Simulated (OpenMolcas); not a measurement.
BClF: single-point calculation (part 1 of 2)

System: BClF, multiplicity 2, SMILES F[B]Cl.
Method: CASPT2/STO-3G (OpenMolcas 26.06).

The run did not end well. The geometry comes from this level: GFN2-xTB.

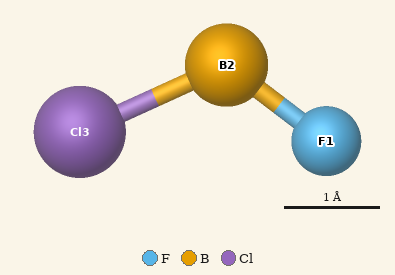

**Figure 1.** The input geometry (ball-and-stick view, seen on its broad side; atoms are numbered from 1 in the order of the input). Bond lengths as drawn: B–Cl 1.70 Å and B–F 1.32 Å.

The input:
```
>>> EXPORT MOLCAS_PRINT=2
&GATEWAY
BasLib=$CurrDir
Coord=coord.xyz
Basis=STO-3G
Group=NoSym
&SEWARD
&RASSCF
FileOrb=$CurrDir/step2.RasOrb
Spin=2
Nactel=3 0 0
Inactive=14
Ras2=3
OrbListing=Nothing
&CASPT2
Imaginary=0.1
Frozen=7
```

File coord.xyz:
```
3

F      0.525930     1.064250     0.395700
B     -0.391190     0.306940    -0.178100
Cl    -0.134740    -1.371190    -0.217610
```

Command:
```bash
export MOLCAS_MEM=1860
pymolcas step3.inp > step3.log
```

What the program printed:
```
--- Start Module: gateway ---

                                              &GATEWAY

                       available to each process: 1.9 GB of memory, 1 thread

 Basis Set     1 Label: F.STO-3G
 Basis set is read from library:.
 basistype.tbl is not found

 Basis Set     2 Label: B.STO-3G
 Basis set is read from library:.
 basistype.tbl is not found

 Basis Set     3 Label: CL.STO-3G
 Basis set is read from library:.
 basistype.tbl is not found

++    Symmetry information:
      ---------------------

                    Character Table for C1

                             E
                    a        1  x, y, xy, Rz, z, xz, Ry, yz, Rx, I
--

++    Basis set information:
      ----------------------

      Basis set label: F.STO-3G.........

      Electronic valence basis set:
      ------------------
      Associated Effective Charge   9.000000 au
      Associated Actual Charge      9.000000 au
      Nuclear Model: Point charge

      Shell  nPrim  nBasis  Cartesian Spherical Contaminant
         s       6       2        X
         p       3       1        X

      Basis set label: B.STO-3G.........

      Electronic valence basis set:
      ------------------
      Associated Effective Charge   5.000000 au
      Associated Actual Charge      5.000000 au
      Nuclear Model: Point charge

      Shell  nPrim  nBasis  Cartesian Spherical Contaminant
         s       6       2        X
         p       3       1        X

      Basis set label: CL.STO-3G.........

      Electronic valence basis set:
      ------------------
      Associated Effective Charge  17.000000 au
      Associated Actual Charge     17.000000 au
      Nuclear Model: Point charge

      Shell  nPrim  nBasis  Cartesian Spherical Contaminant
         s       9       3        X
         p       6       2        X
--

++    Molecular structure info:
      -------------------------

                    ************************************************
                    **** Cartesian Coordinates / bohr, angstrom ****
                    ************************************************

     Center  Label                x              y              z                     x              y              z
        1      F1               0.993864       2.011141       0.747765              0.525930       1.064250       0.395700
        2      B2              -0.739242       0.580033      -0.336560             -0.391190       0.306940      -0.178100
        3      CL3             -0.254622      -2.591174      -0.411223             -0.134740      -1.371190      -0.217610

                    ***************************************
                    *    InterNuclear Distances / bohr    *
                    ***************************************

               1 F1            2 B2            3 CL3
    1 F1       0.000000
    2 B2       2.495493        0.000000
    3 CL3      4.907471        3.208891        0.000000

                    *******************************************
                    *    InterNuclear Distances / angstrom    *
                    *******************************************

               1 F1            2 B2            3 CL3
    1 F1       0.000000
    2 B2       1.320558        0.000000
    3 CL3      2.596922        1.698072        0.000000
--

            Nuclear Potential Energy             75.69836786 au

--- Stop Module: gateway /rc=_RC_ALL_IS_WELL_ ---

--- Start Module: seward ---

                                              &SEWARD

                       available to each process: 1.9 GB of memory, 1 thread

               SEWARD will generate:
                  Multipole Moment integrals up to order  2
                  Kinetic Energy integrals
                  Nuclear Attraction integrals (point charge)
                  One-Electron Hamiltonian integrals
                  Velocity integrals
                  Orbital angular momentum around (  0.0283  -0.7082  -0.0597 )
                  Velocity quadrupole around (  0.0283  -0.7082  -0.0597 )
                  Two-Electron Repulsion integrals

                   Integrals are discarded if absolute value <: 1.00E-14
                   Integral cutoff threshold is set to       <: 1.00E-16

            Nuclear Potential Energy             75.69836786 au

      Basis set specifications :
      Symmetry species         a
      Basis functions           19

--- Stop Module: seward /rc=_RC_ALL_IS_WELL_ ---

--- Start Module: rasscf ---

                                              &RASSCF

                       available to each process: 1.9 GB of memory, 1 thread

      Header of the ONEINT file:
      --------------------------

      OrdInt status: non-squared

      Cartesian coordinates in angstrom:
      -----------------------------------------------------
      No.  Label        X            Y            Z
      -----------------------------------------------------
       1   F1         0.52593000   1.06425000   0.39570000
       2   B2        -0.39119000   0.30694000  -0.17810000
       3   CL3       -0.13474000  -1.37119000  -0.21761000
      -----------------------------------------------------
      Nuclear repulsion energy =   75.69836786

++    Wave function specifications:
      -----------------------------

      Number of closed shell electrons          28
      Number of electrons in active shells       3
      Max number of holes in RAS1 space          0
      Max nr of electrons in RAS3 space          0
      Number of inactive orbitals               14
      Number of active orbitals                  3
      Number of secondary orbitals               2
      Spin quantum number                      0.5
      State symmetry                             1
--

++    Orbital specifications:
      -----------------------

      Symmetry species                           1
                                                 a
      Frozen orbitals                            0
      Inactive orbitals                         14
      Active orbitals                            3
      RAS1 orbitals                              0
      RAS2 orbitals                              3
      RAS3 orbitals                              0
      Secondary orbitals                         2
      Deleted orbitals                           0
      Number of basis functions                 19
--

++    CI expansion specifications:
      ----------------------------

      Number of CSFs                             8
      Number of determinants                     9
      Number of root(s) required                 1
      Root chosen for geometry opt.              1
      CI root used                               1

      highest root included in the CI            1
      max. size of the explicit Hamiltonian      8
--

++    Optimization specifications:
      ----------------------------

      RASSCF algorithm: Conventional
      Maximum number of macro iterations       200
      Maximum number of SX iterations          100
      Threshold for RASSCF energy            1.000E-08
      Threshold for max MO rotation          1.000E-01
      Threshold for max BLB element          1.000E-04
      Level shift parameter                  5.000E-01
      Make Quasi-Newton update
--

      The MO-coefficients are taken from the file:
      step2.RasOrb
      Title: RASSCF average (pseudo-natural) orbitals

      Total molecular charge    0.00

      ************************************************************************************************************************
      *                                            Wave function control section                                             *
      ************************************************************************************************************************

                                         RASSCF iterations: Energy and convergence statistics
                                         ----------------------------------------------------

          iter iter root      energy       change     param      element    value   shift minimum  type update hh:mm:ss
 Nr of preliminary CI iterations:   1
        1   1    4    1  -577.00839709    0.00E+00   3.24E-03   10  19 1  5.73E-05   0.12   0.00    SX    NO    0:00:00
        2   1    4    1  -577.00839731   -2.18E-07*  5.92E-03   12  15 1  3.30E-05   0.12   0.00    SX    NO    0:00:00
        3   1    4    1  -577.00839803   -7.17E-07*  1.12E-02   12  15 1  6.23E-05   0.12   0.00    SX    NO    0:00:00
        4   1    4    1  -577.00840062   -2.60E-06*  2.12E-02   12  15 1  1.18E-04*  0.12   0.00    SX    NO    0:00:00
        5   1    5    1  -577.00841008   -9.46E-06*  2.97E-02   12  15 1  2.26E-04*  0.12   2.50    LS   YES    0:00:00
        6   1    6    1  -577.00843327   -2.32E-05*  4.06E-02   12  15 1  3.76E-04*  0.12   2.50    LS   YES    0:00:00
        7   1    6    1  -577.00848364   -5.04E-05*  8.78E-02   12  15 1  5.81E-04*  0.12   2.50    QN   YES    0:00:00
        8   1    5    1  -577.00840168    8.20E-05*  7.65E-02   12  19 1 -1.59E-04*  0.12  -0.50    LS   YES    0:00:00
        9   1    6    1  -577.00846732   -6.56E-05*  9.13E-02   12  15 1  5.23E-04*  0.12   2.50    LS   YES    0:00:00
       10   1    6    1  -577.00864763   -1.80E-04*  1.26E-01*  12  15 1  9.86E-04*  0.12   2.50    QN   YES    0:00:00
       11   1    5    1  -577.00842696    2.21E-04*  1.02E-01*  11  19 1 -3.41E-04*  0.12  -0.50    LS   YES    0:00:00
       12   1    6    1  -577.00858924   -1.62E-04*  1.14E-01*  12  15 1  8.63E-04*  0.12   2.50    LS   YES    0:00:00
       13   1    7    1  -577.00893722   -3.48E-04*  1.49E-01*  12  15 1  1.44E-03*  0.12   2.50    QN   YES    0:00:00
       14   1    6    1  -577.00851086    4.26E-04*  1.16E-01*  11  19 1 -7.38E-04*  0.12  -0.50    LS   YES    0:00:00
       15   1    7    1  -577.00881369   -3.03E-04*  1.25E-01*  12  15 1  1.26E-03*  0.12   2.50    LS   YES    0:00:00
       16   1    8    1  -577.00934902   -5.35E-04*  1.61E-01*  12  15 1  1.88E-03*  0.13   2.50    QN   YES    0:00:00
       17   1    6    1  -577.00868034    6.69E-04*  1.22E-01*  11  19 1 -1.40E-03*  0.12  -0.50    LS   YES    0:00:00
       18   1    7    1  -577.00914905   -4.69E-04*  1.28E-01*  12  15 1  1.67E-03*  0.12   2.50    LS   YES    0:00:00
       19   1    8    1  -577.00987372   -7.25E-04*  1.68E-01*  12  17 1 -2.68E-03*  0.13   2.50    QN   YES    0:00:00
       20   1    7    1  -577.00893588    9.38E-04*  1.24E-01*  11  19 1 -2.44E-03*  0.12  -0.50    LS   YES    0:00:00
       21   1    8    1  -577.00958099   -6.45E-04*  1.27E-01*  12  17 1 -2.18E-03*  0.13   2.50    LS   YES    0:00:00
       22   1    8    1  -577.01048190   -9.01E-04*  1.65E-01*  12  17 1 -3.63E-03*  0.13   2.50    QN   YES    0:00:00
       23   1    7    1  -577.00930374    1.18E-03*  1.16E-01*  11  19 1 -3.86E-03*  0.12  -0.50    LS   YES    0:00:00
       24   1    8    1  -577.01008426   -7.81E-04*  1.16E-01*  12  17 1 -3.05E-03*  0.13   2.50    LS   YES    0:00:00
       25   1    8    1  -577.01107902   -9.95E-04*  2.03E-01*  12  17 1 -4.39E-03*  0.13   2.50    QN   YES    0:00:00
       26   1    7    1  -577.00991918    1.16E-03*  1.36E-01*  11  19 1 -4.96E-03*  0.12  -0.50    LS   YES    0:00:00
       27   1    8    1  -577.01065380   -7.35E-04*  1.32E-01*  12  17 1 -3.92E-03*  0.13   2.50    LS   YES    0:00:00
       28   1    8    1  -577.01152876   -8.75E-04*  2.18E-01*  12  17 1 -4.80E-03*  0.13   2.50    QN   YES    0:00:00
       29   1    8    1  -577.01068118    8.48E-04*  1.42E-01*  11  19 1 -4.79E-03*  0.12  -0.50    LS   YES    0:00:00
       30   1    8    1  -577.01120153   -5.20E-04*  1.36E-01*  12  17 1 -4.53E-03*  0.13   2.50    LS   YES    0:00:00
       31   1    8    1  -577.01181702   -6.15E-04*  2.10E-01*  12  17 1 -4.98E-03*  0.13   2.50    QN   YES    0:00:00
       32   1    8    1  -577.01126656    5.50E-04*  1.37E-01*  12  17 1 -4.42E-03*  0.13  -0.50    LS   YES    0:00:00
       33   1    8    1  -577.01160180   -3.35E-04*  1.30E-01*  12  17 1 -4.79E-03*  0.13   2.50    LS   YES    0:00:00
       34   1    9    1  -577.01200442   -4.03E-04*  2.01E-01*  12  17 1 -5.12E-03*  0.13   2.50    QN   YES    0:00:00
       35   1    8    1  -577.01164186    3.63E-04*  1.31E-01*  12  17 1 -4.49E-03*  0.13  -0.50    LS   YES    0:00:00
       36   1    8    1  -577.01186332   -2.21E-04*  1.25E-01*  12  17 1 -4.90E-03*  0.13   2.50    LS   YES    0:00:00
       37   1    9    1  -577.01212975   -2.66E-04*  1.97E-01*  12  17 1 -5.29E-03*  0.13   2.50    QN   YES    0:00:00
       38   1    8    1  -577.01188280    2.47E-04*  1.28E-01*  12  17 1 -4.51E-03*  0.13  -0.50    LS   YES    0:00:00
       39   1    9    1  -577.01203408   -1.51E-04*  1.36E-01*  12  17 1 -5.01E-03*  0.13   2.50    SX   YES    0:00:00
       40   1    9    1  -577.01334140   -1.31E-03*  1.38E-01*  12  17 1 -6.32E-03*  0.13   2.50    LS   YES    0:00:00
       41   1    9    1  -577.01424822   -9.07E-04*  7.25E-02   12  17 1 -6.39E-03*  0.13   1.63    LS   YES    0:00:00
       42   1    9    1  -577.01444392   -1.96E-04*  3.40E-01*  12  17 1 -5.72E-03*  0.13   1.33    QN   YES    0:00:00
       43   1    9    1  -577.01278274    1.66E-03*  1.83E-01*  12  17 1 -4.37E-03*  0.13  -0.50    LS   YES    0:00:00
       44   1    9    1  -577.01357719   -7.94E-04*  1.58E-01*  12  17 1 -5.21E-03*  0.13   2.50    LS   YES    0:00:00
       45   1    9    1  -577.01441419   -8.37E-04*  2.64E-01*  12  17 1 -5.71E-03*  0.13   2.50    QN   YES    0:00:00
       46   1    9    1  -577.01315717    1.26E-03*  1.58E-01*  12  17 1 -4.10E-03*  0.13  -0.50    LS   YES    0:00:00
       47   1    9    1  -577.01385817   -7.01E-04*  1.44E-01*  12  17 1 -5.15E-03*  0.13   2.50    LS   YES    0:00:00
       48   1    9    1  -577.01460701   -7.49E-04*  2.76E-01*  12  17 1 -5.86E-03*  0.13   2.50    QN   YES    0:00:00
       49   1    9    1  -577.01329405    1.31E-03*  1.62E-01*  12  17 1 -4.15E-03*  0.13  -0.50    LS   YES    0:00:00
       50   1    9    1  -577.01401394   -7.20E-04*  1.46E-01*  12  17 1 -5.25E-03*  0.13   2.50    LS   YES    0:00:00
       51   1    9    1  -577.01476650   -7.53E-04*  2.85E-01*  12  17 1 -6.00E-03*  0.13   2.50    QN   YES    0:00:00
       52   1    9    1  -577.01339900    1.37E-03*  1.65E-01*  12  17 1 -4.24E-03*  0.13  -0.50    LS   YES    0:00:00
       53   1    9    1  -577.01413983   -7.41E-04*  1.48E-01*  12  17 1 -5.35E-03*  0.13   2.50    LS   YES    0:00:00
       54   1    9    1  -577.01489965   -7.60E-04*  2.94E-01*  12  17 1 -6.10E-03*  0.13   2.50    QN   YES    0:00:00
       55   1    9    1  -577.01347860    1.42E-03*  1.68E-01*  12  17 1 -4.33E-03*  0.13  -0.50    LS   YES    0:00:00
       56   1    9    1  -577.01423992   -7.61E-04*  1.49E-01*  12  17 1 -5.45E-03*  0.13   2.50    LS   YES    0:00:00
       57   1    9    1  -577.01500803   -7.68E-04*  3.01E-01*  12  17 1 -6.19E-03*  0.13   2.50    QN   YES    0:00:00
       58   1    9    1  -577.01353896    1.47E-03*  1.70E-01*  12  17 1 -4.43E-03*  0.13  -0.50    LS   YES    0:00:00
       59   1    9    1  -577.01431845   -7.79E-04*  1.50E-01*  12  17 1 -5.54E-03*  0.13   2.50    LS   YES    0:00:00
       60   1    9    1  -577.01509415   -7.76E-04*  3.07E-01*  12  17 1 -6.26E-03*  0.13   2.50    QN   YES    0:00:00
       61   1    9    1  -577.01358418    1.51E-03*  1.72E-01*  12  17 1 -4.51E-03*  0.13  -0.50    LS   YES    0:00:00
       62   1    9    1  -577.01437893   -7.95E-04*  1.51E-01*  12  17 1 -5.60E-03*  0.13   2.50    LS   YES    0:00:00
       63   1    9    1  -577.01516099   -7.82E-04*  3.12E-01*  12  17 1 -6.31E-03*  0.13   2.50    QN   YES    0:00:00
       64   1    9    1  -577.01361764    1.54E-03*  1.73E-01*  12  17 1 -4.58E-03*  0.13  -0.50    LS   YES    0:00:00
       65   1    9    1  -577.01442467   -8.07E-04*  1.52E-01*  12  17 1 -5.66E-03*  0.13   2.50    LS   YES    0:00:00
       66   1    9    1  -577.01521173   -7.87E-04*  3.15E-01*  12  17 1 -6.34E-03*  0.13   2.50    QN   YES    0:00:00
       67   1    9    1  -577.01364213    1.57E-03*  1.74E-01*  12  17 1 -4.63E-03*  0.13  -0.50    LS   YES    0:00:00
       68   1    9    1  -577.01445868   -8.17E-04*  1.52E-01*  12  17 1 -5.70E-03*  0.13   2.50    LS   YES    0:00:00
       69   1    9    1  -577.01524949   -7.91E-04*  3.18E-01*  12  17 1 -6.37E-03*  0.13   2.50    QN   YES    0:00:00
       70   1    9    1  -577.01365987    1.59E-03*  1.75E-01*  12  17 1 -4.68E-03*  0.13  -0.50    LS   YES    0:00:00
       71   1    9    1  -577.01448357   -8.24E-04*  1.53E-01*  12  17 1 -5.74E-03*  0.13   2.50    LS   YES    0:00:00
       72   1    9    1  -577.01527707   -7.93E-04*  3.21E-01*  12  17 1 -6.39E-03*  0.13   2.50    QN   YES    0:00:00
       73   1    9    1  -577.01367261    1.60E-03*  1.76E-01*  12  17 1 -4.71E-03*  0.13  -0.50    LS   YES    0:00:00
       74   1    9    1  -577.01450154   -8.29E-04*  1.53E-01*  12  17 1 -5.76E-03*  0.13   2.50    LS   YES    0:00:00
       75   1    9    1  -577.01529686   -7.95E-04*  3.22E-01*  12  17 1 -6.40E-03*  0.13   2.50    QN   YES    0:00:00
       76   1    9    1  -577.01368167    1.62E-03*  1.76E-01*  12  17 1 -4.74E-03*  0.13  -0.50    LS   YES    0:00:00
       77   1    9    1  -577.01451431   -8.33E-04*  1.53E-01*  12  17 1 -5.78E-03*  0.13   2.50    LS   YES    0:00:00
       78   1    9    1  -577.01531081   -7.97E-04*  3.24E-01*  12  17 1 -6.41E-03*  0.13   2.50    QN   YES    0:00:00
       79   1    9    1  -577.01368806    1.62E-03*  1.77E-01*  12  17 1 -4.76E-03*  0.13  -0.50    LS   YES    0:00:00
       80   1    9    1  -577.01452325   -8.35E-04*  1.53E-01*  12  17 1 -5.79E-03*  0.13   2.50    LS   YES    0:00:00
       81   1    9    1  -577.01532045   -7.97E-04*  3.25E-01*  12  17 1 -6.41E-03*  0.13   2.50    QN   YES    0:00:00
       82   1    9    1  -577.01369251    1.63E-03*  1.77E-01*  12  17 1 -4.77E-03*  0.13  -0.50    LS   YES    0:00:00
       83   1    9    1  -577.01452941   -8.37E-04*  1.53E-01*  12  17 1 -5.80E-03*  0.13   2.50    LS   YES    0:00:00
```

The OpenMolcas run behind this (3 atoms in its input) lasted 6.3 s of wall time on one thread of Arm Neoverse V1. The host was shared with other jobs, which can slow a run.
